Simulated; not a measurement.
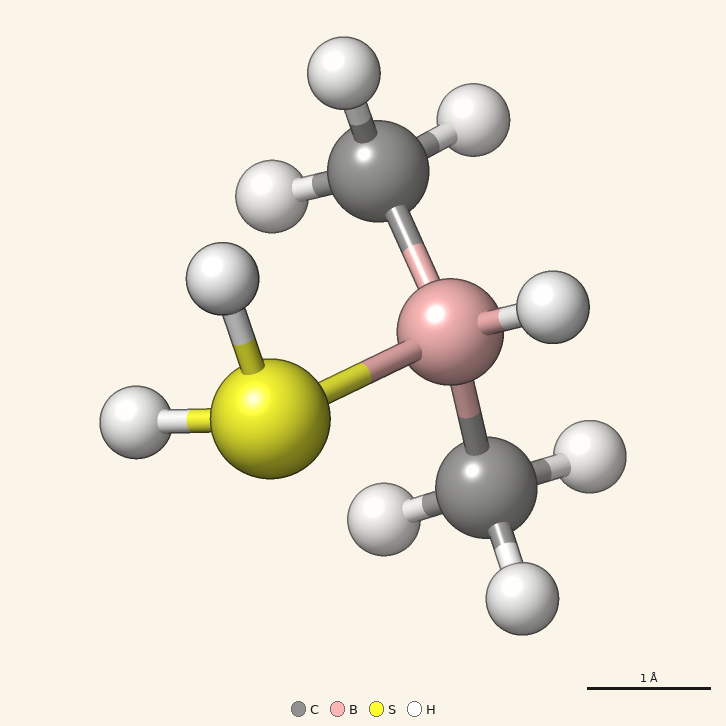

The structure as it stands in the input.

Input file:

```yaml
crystal:
  periodic: [false, false, false]
  atoms:
    - {symbol: C, position_ang: [-0.974285, 1.025206, -0.743890]}
    - {symbol: B, position_ang: [-0.088176, -0.280019, -0.465635]}
    - {symbol: C, position_ang: [1.426646, -0.055959, -0.010213]}
    - {symbol: S, position_ang: [-1.079555, -1.182496, 1.129009]}
    - {symbol: H, position_ang: [-2.031529, 0.823676, -0.941798]}
    - {symbol: H, position_ang: [-0.917507, 1.771404, 0.057741]}
    - {symbol: H, position_ang: [-0.579834, 1.512560, -1.642837]}
    - {symbol: H, position_ang: [-0.268387, -1.192397, -1.250174]}
    - {symbol: H, position_ang: [1.980273, 0.374755, -0.853057]}
    - {symbol: H, position_ang: [1.955472, -0.973780, 0.266935]}
    - {symbol: H, position_ang: [1.528737, 0.654303, 0.819221]}
    - {symbol: H, position_ang: [-0.188640, -2.124021, 1.486335]}
    - {symbol: H, position_ang: [-0.742916, -0.387933, 2.163363]}
basis:
  gaussian: {orbitals: "6-31G*"}
hamiltonian: {xc: {name: revPBE}, dispersion: d3bj}
md: {timestep: 1 fs, n_steps: 20, ensemble: nvt_langevin, temperature: 300, initial_velocities: maxwell_boltzmann, friction: 0.01, seed: 757}
```

It was started with:

```sh
dft run in.yaml --threads 4 --pin off --events-out ev --progress --plain --max-ram 10444MiB
```

Result (its end):

```
mean field -13728.62951377 eV, -504.5178290318 hartree, gradient 1.3e-5 eV, S^2 0.000000; 1 other end points of the search recorded, 0 dependent functions left out
the calculation of the forces begins
reference -13728.62954735 eV, -504.5178302657 hartree; 21, 21 occupied and 61, 61 virtual orbitals, 1097 factors
md step    20: t =    20.00 fs  T =   172.0 K  F+E_penalty+E_count = -13729.32435651 eV  E_kin = 0.288942 eV  (29 SCF iters, 3 dispersion substeps)
Total energy: -13729.32439008 eV, -504.5433652652 hartree
Atom 0 at    -1.028759     1.032959    -0.664854 Å, force    -0.036045    -0.777931     0.557651 eV/Å
Atom 1 at    -0.081769    -0.261574    -0.578158 Å, force     0.474236    -0.659722     0.405990 eV/Å
Atom 2 at     1.414937     0.011131     0.008464 Å, force    -0.312789    -0.540624    -1.222864 eV/Å
Atom 3 at    -1.033896    -1.157932     1.126381 Å, force    -0.412471    -0.720546    -0.039745 eV/Å
Atom 4 at    -2.084542     0.784740    -0.838070 Å, force    -0.235247     0.123926     0.115823 eV/Å
Atom 5 at    -0.902400     1.660258     0.238129 Å, force    -0.212071     0.210883    -0.166914 eV/Å
Atom 6 at    -0.696625     1.579961    -1.526388 Å, force     0.336985     0.817033    -0.812077 eV/Å
Atom 7 at    -0.268490    -1.199011    -1.370453 Å, force     0.086977     0.402151     0.128194 eV/Å
Atom 8 at     2.026253     0.571236    -0.711539 Å, force     0.047182     0.341585    -0.174566 eV/Å
Atom 9 at     2.035219    -0.836987     0.286028 Å, force     0.123644    -0.826135    -0.053249 eV/Å
Atom 10 at     1.337177     0.577338     0.906522 Å, force    -0.002214     1.168244     1.127448 eV/Å
Atom 11 at    -0.359071    -2.314739     1.473301 Å, force    -0.036789     0.615869     0.018189 eV/Å
Atom 12 at    -0.545170    -0.375104     2.121399 Å, force     0.178598    -0.154733     0.116119 eV/Å
Dipole moment:    -0.008678    -0.209924     0.564489 e Å
```

The calculation finished and met its thresholds.

Time and hardware: a run of the calculation behind this (13 atoms in its input) needed 17 s of wall time on 4 threads of Arm Neoverse V2. The host was shared with other jobs. The program was a development build.
